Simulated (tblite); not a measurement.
# Geometry relaxation of CH2ClO

System: CH2ClO, multiplicity 2, SMILES O[CH]Cl.
Method: GFN2-xTB geometry optimisation, gas phase (tblite 0.8.0).

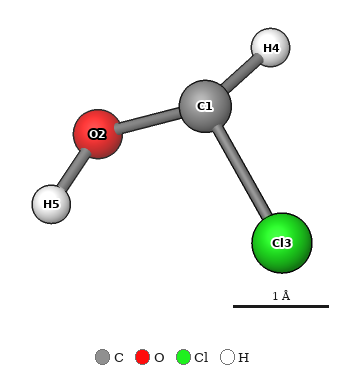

The starting structure (ball-and-stick view, seen at a tilt; atoms are numbered from 1 in the order of the input). Bond lengths as drawn: C–Cl 1.76 Å, C–H 1.11 Å, C–O 1.40 Å and H–O 1.01 Å.

### The input
```
{"job": {"kind": "relax", "xc": "GFN2-xTB", "basis": "xTB"}, "charge": 0, "multiplicity": 2}
C     -0.366164    -0.248278     0.308937
O      0.945405    -0.425904    -0.141666
Cl    -1.030659     1.335337    -0.092029
H     -0.987185    -1.072677    -0.110145
H      1.430680     0.442021     0.054563
```

The first line tells a small driver script what to run in tblite; the rest is the geometry in Å.

Command:
```bash
OMP_NUM_THREADS=1 python <driver script> task.json out
```

### Output
```
step      E/eV     max force
  0    -318.08723    2.401
  1    -318.21998    1.018
  2    -318.24367    0.643
  3    -318.25636    0.381
  4    -318.26437    0.302
  5    -318.26749    0.217
  6    -318.26911    0.072
  7    -318.26929    0.037
  8    -318.26934    0.029
  9    -318.26938    0.026
 10    -318.26941    0.017
 11    -318.26942    0.012
 12    -318.26943    0.013
 13    -318.26944    0.016
 14    -318.26946    0.016
 15    -318.26946    0.008
```

### Trajectory as extended XYZ (Å, eV, eV/Å), 16 frames, from step=0 to step=15
```
5
Properties=species:S:1:pos:R:3:forces:R:3 step=0 energy=-318.08723
C    -0.3662   -0.2483    0.3089    0.8450  -0.3120  -1.9280
O     0.9454   -0.4259   -0.1417   -0.8130   1.8500   1.2970
Cl   -1.0307    1.3353   -0.0920    0.2120  -0.6100   0.3880
H    -0.9872   -1.0727   -0.1101    0.3770   0.5880   0.6610
H     1.4307    0.4420    0.0546   -0.6210  -1.5160  -0.4180
5
Properties=species:S:1:pos:R:3:forces:R:3 step=1 energy=-318.21998
C    -0.3541   -0.2527    0.2814    0.0000   0.2240  -0.9930
O     0.9338   -0.3995   -0.1231   -0.2350   0.0400   0.3970
Cl   -1.0276    1.3266   -0.0865    0.0350  -0.3340   0.2830
H    -0.9818   -1.0643   -0.1007    0.1980   0.1960   0.3620
H     1.4218    0.4204    0.0486    0.0010  -0.1260  -0.0490
5
Properties=species:S:1:pos:R:3:forces:R:3 step=2 energy=-318.24367
C    -0.3529   -0.2489    0.2600   -0.3170   0.3240  -0.4560
O     0.9282   -0.3962   -0.1139    0.2770  -0.3030   0.0800
Cl   -1.0267    1.3195   -0.0806   -0.0770  -0.0770   0.1800
H    -0.9775   -1.0598   -0.0929    0.0130  -0.0550   0.1800
H     1.4210    0.4159    0.0471    0.1030   0.1110   0.0160
5
Properties=species:S:1:pos:R:3:forces:R:3 step=3 energy=-318.25636
C    -0.3580   -0.2414    0.2413   -0.1200   0.2120  -0.2090
O     0.9311   -0.3991   -0.1076    0.2640  -0.2730   0.0310
Cl   -1.0277    1.3148   -0.0745   -0.1420   0.1280   0.0920
H    -0.9754   -1.0587   -0.0859   -0.1120  -0.1910   0.0680
H     1.4221    0.4149    0.0464    0.1110   0.1240   0.0180
5
Properties=species:S:1:pos:R:3:forces:R:3 step=4 energy=-318.26437
C    -0.3622   -0.2322    0.2218    0.0420  -0.0680  -0.0740
O     0.9371   -0.4051   -0.1011    0.1560  -0.0560   0.0420
Cl   -1.0314    1.3141   -0.0680   -0.1550   0.2590   0.0130
H    -0.9762   -1.0617   -0.0790   -0.1090  -0.1470   0.0270
H     1.4247    0.4155    0.0459    0.0650   0.0120  -0.0080
5
Properties=species:S:1:pos:R:3:forces:R:3 step=5 energy=-318.26749
C    -0.3632   -0.2297    0.2110    0.0940  -0.1180  -0.0330
O     0.9421   -0.4082   -0.0970    0.0280   0.0280   0.0410
Cl   -1.0356    1.3180   -0.0647   -0.1010   0.1920  -0.0070
H    -0.9780   -1.0651   -0.0750   -0.0720  -0.0860   0.0100
H     1.4269    0.4155    0.0454    0.0520  -0.0150  -0.0110
5
Properties=species:S:1:pos:R:3:forces:R:3 step=6 energy=-318.26911
C    -0.3624   -0.2300    0.2031    0.0300  -0.0650  -0.0020
O     0.9455   -0.4098   -0.0936   -0.0220   0.0630   0.0180
Cl   -1.0401    1.3237   -0.0626   -0.0230   0.0490  -0.0080
H    -0.9804   -1.0687   -0.0722   -0.0200  -0.0170   0.0010
H     1.4294    0.4154    0.0450    0.0350  -0.0290  -0.0090
5
Properties=species:S:1:pos:R:3:forces:R:3 step=7 energy=-318.26929
C    -0.3620   -0.2311    0.2024   -0.0020  -0.0120   0.0030
O     0.9458   -0.4092   -0.0931   -0.0220   0.0280   0.0040
Cl   -1.0411    1.3252   -0.0625   -0.0030  -0.0010  -0.0030
H    -0.9811   -1.0695   -0.0719   -0.0090  -0.0080  -0.0020
H     1.4304    0.4151    0.0448    0.0360  -0.0070  -0.0020
5
Properties=species:S:1:pos:R:3:forces:R:3 step=8 energy=-318.26934
C    -0.3619   -0.2316    0.2027   -0.0180   0.0080   0.0040
O     0.9454   -0.4086   -0.0931   -0.0070   0.0120  -0.0020
Cl   -1.0412    1.3255   -0.0627   -0.0010  -0.0130   0.0000
H    -0.9814   -1.0698   -0.0721   -0.0030  -0.0040  -0.0020
H     1.4312    0.4150    0.0448    0.0290  -0.0030   0.0000
5
Properties=species:S:1:pos:R:3:forces:R:3 step=9 energy=-318.26938
C    -0.3623   -0.2318    0.2031   -0.0180   0.0190   0.0030
O     0.9450   -0.4078   -0.0931    0.0010  -0.0040  -0.0050
Cl   -1.0414    1.3255   -0.0628   -0.0040  -0.0150   0.0010
H    -0.9817   -1.0701   -0.0722    0.0010   0.0000  -0.0010
H     1.4325    0.4148    0.0447    0.0190   0.0000   0.0030
5
Properties=species:S:1:pos:R:3:forces:R:3 step=10 energy=-318.26941
C    -0.3628   -0.2317    0.2031   -0.0080   0.0150   0.0020
O     0.9447   -0.4073   -0.0931    0.0050  -0.0080  -0.0060
Cl   -1.0417    1.3253   -0.0628   -0.0090  -0.0080   0.0000
H    -0.9819   -1.0704   -0.0722    0.0050   0.0050   0.0000
H     1.4337    0.4146    0.0447    0.0070  -0.0040   0.0030
5
Properties=species:S:1:pos:R:3:forces:R:3 step=11 energy=-318.26942
C    -0.3631   -0.2314    0.2030    0.0020   0.0070   0.0010
O     0.9446   -0.4072   -0.0932    0.0020  -0.0060  -0.0040
Cl   -1.0420    1.3251   -0.0628   -0.0110  -0.0010  -0.0010
H    -0.9819   -1.0704   -0.0722    0.0060   0.0060   0.0000
H     1.4345    0.4143    0.0448    0.0010  -0.0060   0.0030
5
Properties=species:S:1:pos:R:3:forces:R:3 step=12 energy=-318.26943
C    -0.3632   -0.2310    0.2029    0.0090  -0.0010   0.0010
O     0.9446   -0.4072   -0.0932   -0.0010  -0.0020  -0.0030
Cl   -1.0425    1.3249   -0.0628   -0.0120   0.0040  -0.0020
H    -0.9818   -1.0703   -0.0721    0.0050   0.0060   0.0010
H     1.4350    0.4141    0.0449   -0.0020  -0.0080   0.0030
5
Properties=species:S:1:pos:R:3:forces:R:3 step=13 energy=-318.26944
C    -0.3633   -0.2305    0.2029    0.0140  -0.0080   0.0010
O     0.9445   -0.4072   -0.0935   -0.0030   0.0030  -0.0020
Cl   -1.0434    1.3247   -0.0628   -0.0100   0.0080  -0.0030
H    -0.9815   -1.0700   -0.0720    0.0030   0.0050   0.0010
H     1.4357    0.4135    0.0451   -0.0030  -0.0080   0.0030
5
Properties=species:S:1:pos:R:3:forces:R:3 step=14 energy=-318.26946
C    -0.3632   -0.2300    0.2030    0.0120  -0.0100   0.0000
O     0.9444   -0.4073   -0.0939   -0.0040   0.0060  -0.0020
Cl   -1.0446    1.3247   -0.0629   -0.0050   0.0080  -0.0030
H    -0.9811   -1.0696   -0.0720    0.0000   0.0020   0.0020
H     1.4365    0.4127    0.0454   -0.0030  -0.0060   0.0030
5
Properties=species:S:1:pos:R:3:forces:R:3 step=15 energy=-318.26946
C    -0.3629   -0.2299    0.2033    0.0050  -0.0050  -0.0010
O     0.9443   -0.4072   -0.0942   -0.0020   0.0040  -0.0030
Cl   -1.0454    1.3247   -0.0631    0.0000   0.0030  -0.0020
H    -0.9809   -1.0693   -0.0720   -0.0020  -0.0010   0.0020
H     1.4369    0.4122    0.0457   -0.0020  -0.0020   0.0030
```

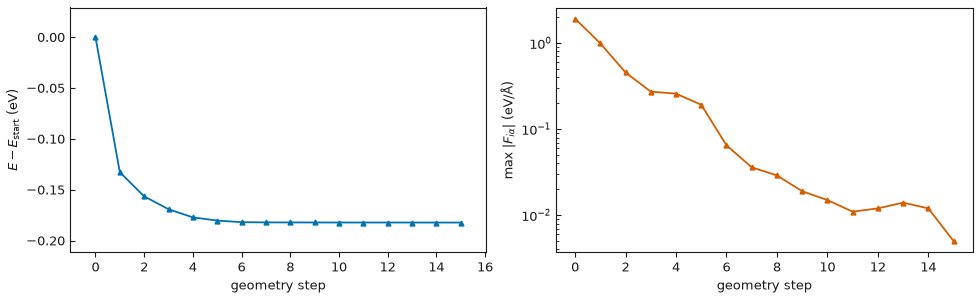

Progress of the relaxation, step by step (steps are counted from 0).

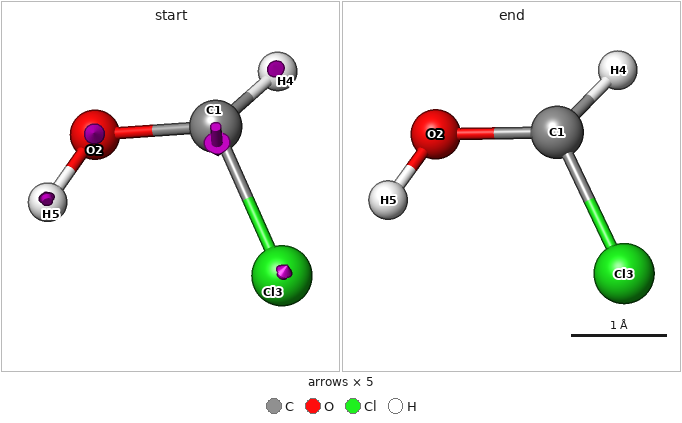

Before (left) and after (right) the relaxation, at one scale (ball-and-stick view, seen at a tilt). The pink arrows give the displacements, magnified 5 times. The energy falls by 0.182 eV in 15 geometry steps. Largest force component: 1.9 eV/Å at the start, 0.005 eV/Å at the end. The atom that moves furthest after the best rigid fit is C1 (0.11 Å). By element the largest moves are C 0.11 Å, O 0.05 Å, H 0.04 Å, Cl 0.04 Å. Distances before and after: O2–H5 1.014 → 0.966 Å, C1–O2 1.398 → 1.352 Å, C1–Cl3 1.764 → 1.719 Å, C1–H4 1.114 → 1.078 Å. Among the angles that change: O2–C1–H4 107.9° → 113.3°, O2–C1–Cl3 113.2° → 117.9°, C1–O2–H5 106.1° → 110.5°. (Atoms are counted from 1 in the order of the input.)

### Results in brief

| quantity | value |
| --- | --- |
| outcome | converged |
| total energy | −318.2695 eV |
| hardware | 1 CPU thread, shared host |
| peak memory | 0.18 GiB |

The GFN2-xTB geometry optimisation behind this (5 atoms in its input) took 0.09 s of wall time on one thread of Arm Neoverse N1. The machine was shared with other jobs, which can slow a run.
